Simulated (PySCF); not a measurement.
# C₃H₇FOSSi₂: spin–spin coupling calculation

- system: C₃H₇FOSSi₂, SMILES C#C[Si@@](F)(O[SiH3])SC
- method: B3LYP/6-31++G** indirect spin-spin coupling, non-relativistic, gas phase (PySCF 2.14.0)

The run did not end well. The geometry comes from this level: GFN2-xTB.

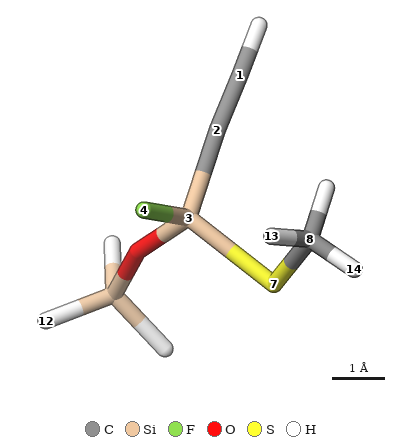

**Figure 1.** The input geometry (stick view, seen at a tilt; atoms are numbered from 1 in the order of the input).

### Input file
```
{"job": {"kind": "j", "xc": "B3LYP", "basis": "6-31++G**", "scf": {"diis": false, "max_cycle": 83}}, "charge": 0, "multiplicity": 1}
C      0.386143     2.651425     1.024269
C      0.174370     1.503107     0.740108
Si    -0.049368    -0.250359     0.209439
F      0.459014    -1.185553     1.415857
O     -1.584664    -0.624362    -0.013660
Si    -3.005219    -0.799190    -0.794653
S      1.093604    -0.702184    -1.530266
C      2.762538    -0.463387    -0.833064
H      0.550470     3.655595     1.291553
H     -3.708504     0.463723    -0.586236
H     -2.712008    -1.046898    -2.202753
H     -3.625768    -1.931436    -0.116328
H      2.903942    -1.132846     0.009022
H      3.470661    -0.699236    -1.620043
H      2.880376     0.569592    -0.520813
```

The first line tells a small driver script what to run in PySCF; the rest is the geometry in Å.

Hardware: 1 CPU thread, shared host.

Run as:
```bash
OMP_NUM_THREADS=1 python <driver script> task.json out
```

### What the program printed
```
final grid: 129640 points
cycle   1  E = -1270.7276849980  dE =  8.960e-01  |g| = 9.551e-01  |ddm| = 2.778e+01
cycle   2  E = -1270.4365757332  dE =  2.911e-01  |g| = 1.574e+00  |ddm| = 1.455e+01
cycle   3  E = -1269.9777179423  dE =  4.589e-01  |g| = 2.246e+00  |ddm| = 1.708e+01
cycle   4  E = -1265.2848497540  dE =  4.693e+00  |g| = 4.356e+00  |ddm| = 7.450e+01
cycle   5  E = -1224.3181339592  dE =  4.097e+01  |g| = 1.077e+01  |ddm| = 9.515e+01
cycle   6  E = -1054.6575475215  dE =  1.697e+02  |g| = 1.371e+01  |ddm| = 4.029e+02
cycle   7  E = -851.4986329810  dE =  2.032e+02  |g| = 1.511e+01  |ddm| = 3.466e+02
cycle   8  E = -825.4012783858  dE =  2.610e+01  |g| = 1.694e+01  |ddm| = 4.624e+02
cycle   9  E = -801.4865970243  dE =  2.391e+01  |g| = 1.363e+01  |ddm| = 4.038e+02
cycle  10  E = -691.6037160029  dE =  1.099e+02  |g| = 1.640e+01  |ddm| = 4.318e+02
[... 63 cycles left out ...]
cycle  74  E = -690.4004330025  dE =  1.055e+02  |g| = 1.593e+01  |ddm| = 4.454e+02
cycle  75  E = -795.8726465366  dE = -1.055e+02  |g| = 1.212e+01  |ddm| = 4.454e+02
cycle  76  E = -690.4004330025  dE =  1.055e+02  |g| = 1.593e+01  |ddm| = 4.454e+02
cycle  77  E = -795.8726465366  dE = -1.055e+02  |g| = 1.212e+01  |ddm| = 4.454e+02
cycle  78  E = -690.4004330025  dE =  1.055e+02  |g| = 1.593e+01  |ddm| = 4.454e+02
cycle  79  E = -795.8726465366  dE = -1.055e+02  |g| = 1.212e+01  |ddm| = 4.454e+02
cycle  80  E = -690.4004330025  dE =  1.055e+02  |g| = 1.593e+01  |ddm| = 4.454e+02
cycle  81  E = -795.8726465366  dE = -1.055e+02  |g| = 1.212e+01  |ddm| = 4.454e+02
cycle  82  E = -690.4004330025  dE =  1.055e+02  |g| = 1.593e+01  |ddm| = 4.454e+02
cycle  83  E = -795.8726465366  dE = -1.055e+02  |g| = 1.212e+01  |ddm| = 4.454e+02
SCF not converged, last energy = -795.8726465366
```

### Outcome

```tsv
quantity	value
outcome	not converged
total energy	−795.872647 hartree
HOMO	−155.57 eV
LUMO	−148.26 eV
dipole moment	562.89 D
wall time	81 s
peak memory	0.8 GiB
```

### What went wrong

Some settings of this run were drawn to be unusual or wrong. The run did not converge. At least one of its steps failed, so the values that rest on that step are not results.
